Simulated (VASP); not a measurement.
# States at the surface and inside: W(111)

A slab of 11 layers with W(111) faces, relaxed. Calculated in VASP with the PBEsol functional (a plane-wave cutoff of 320 eV and 9 × 9 × 1 k-points). The curves give the density of states an atom of a layer. Energies come in steps of 0.2 eV.

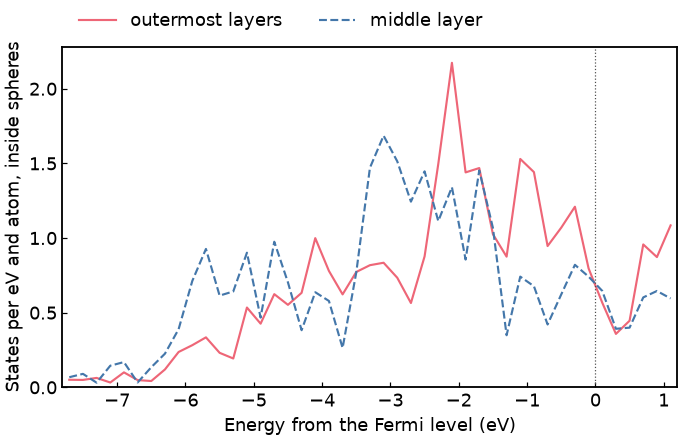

On average between −2 and 0 eV the outermost layers have 1.2 states per eV and atom, the middle layer 0.77. Between 0 and 1 eV the outermost layers have 0.64 states per eV and atom on average, the middle layer 0.54. Spin–orbit coupling is left out.

Cost of the run (VASP, SCF, PBEsol, W, 11 atoms, k-mesh 9×9×1, cutoff 320 eV): 54 s of wall time on 4 MPI ranks of AMD EPYC 7R43 (Zen 3), shared host.
